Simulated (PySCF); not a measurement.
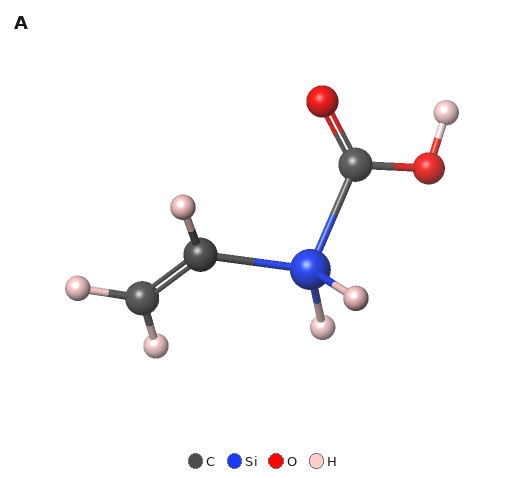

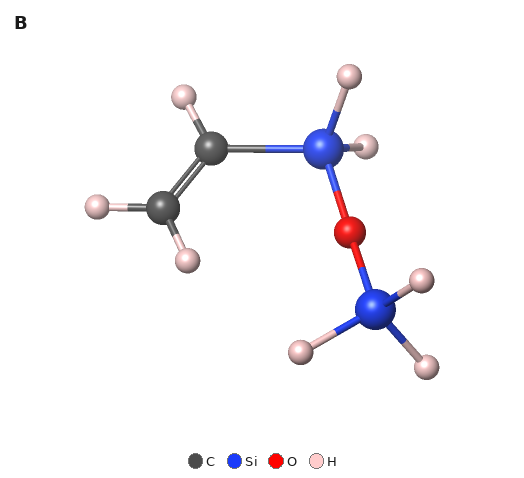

Two related species, optimised with PBE0-D3(BJ)/def2-SVP; properties computed with PySCF 2.14.0. Both: charge 0, singlet.

> What are A and B?

A is C3H6O2Si (C=C[SiH2]C(=O)O), B is C2H8OSi2 (C=C[SiH2]O[SiH3]).

Compare them. With CAM-B3LYP/def2-SVPD: dipole moment (D), HOMO–LUMO gap (eV), HOMO energy (Kohn–Sham orbital) (eV), lowest vertical singlet excitation (eV), mean static polarisability (bohr³).

```json
{"quantity": "dipole moment (D)", "A": "1.22", "B": "0.64"}
{"quantity": "HOMO–LUMO gap (eV)", "A": "9.53", "B": "9.94"}
{"quantity": "HOMO energy (Kohn–Sham orbital) (eV)", "A": "−9.26", "B": "−9.28"}
{"quantity": "lowest vertical singlet excitation (eV)", "A": "5.12", "B": "6.71"}
{"quantity": "mean static polarisability (bohr³)", "A": "71.6", "B": "80.3"}
```

Each is one conformer, and no frequency run is at hand to confirm it as a minimum.

Wall times with 12 to 13 atoms in the input: TDDFT CAM-B3LYP/def2-SVPD (2 runs), 22 to 37 s each; PBE0-D3(BJ)/def2-SVP geometry optimisation (2 runs), 37 to 41 s each. They ran on one thread (processor not recorded). The times give a sense of scale, and aren't a controlled comparison.
